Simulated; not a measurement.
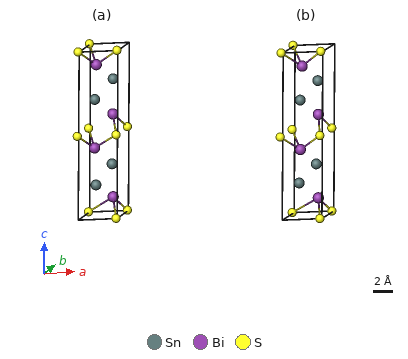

The structure of a crystal of Sn₂Bi₂S (a generated structure, set up in P1) (coarse preliminary run) before (left) and after (right) a relaxation, at one scale.

The picture is a ball-and-stick view of the cell of the calculation, reduced to other axes, seen slightly off an axis. Lengths and directions refer to the drawn axes.

Method: DFT PBE, scalar-relativistic, plane waves, PAW. (plane-wave cutoff 420 eV; k-point mesh 6 × 6 × 2; occupations gaussian; smearing width 0.2 eV; no spin polarisation; cell and atoms relaxed; force threshold 0.025 eV/Å; at most 60 steps)

Question: Describe what moved and what it gained.

Answer: The run was cut off at its time limit before the relaxation converged, so the last structure is only a point on the way. The largest move relative to the cell is that of a Sn atom, 0.29 Å roughly along [−3 2 1]. Largest moves by element: Sn 0.29 Å, Bi 0.26 Å, S 0.17 Å. The drawn cell changes as follows: a 4.263 → 4.354 Å (+2.1 %), b 4.332 → 4.269 Å (−1.5 %), c 18.383 → 18.335 Å (−0.3 %), α 89.0° → 90.2°, β 89.8° → 90.1°, γ 61.3° → 60.1°; the volume changes by −0.8 %. Among the contacts that change: Bi–S 2.938 → 3.144 Å, Bi–S 3.179 → 3.374 Å, Bi–S 2.893 → 2.733 Å, Bi–S 2.954 → 2.796 Å. Among the angles between lasting bonds that change: Bi–S–Bi 94.2° → 100.3°, Bi–S–Bi 170.8° → 165.1°, Bi–S–Bi 94.3° → 98.5°. The space group stays P1 (No. 1). The energy falls by 0.424 eV per cell of the calculation in 2 geometry steps. The largest force component goes from 0.91 to 0.2 eV/Å. The pressure goes from 0.59 to 1.01 GPa.

Time and hardware: the PBE cell relaxation behind this (10 atoms in its input) was stopped at its time limit after 9.3 min of wall time on one thread of Intel Xeon at 2.5 GHz (Skylake/Cascade Lake), with a peak memory of 0.94 GiB. Launch command: `dft run input.yaml --threads 1 --pin off --max-ram 2560MiB --backend cpu --events-out ev --progress --plain --runs-dir out`. The host was shared with other jobs. The program was a development build.
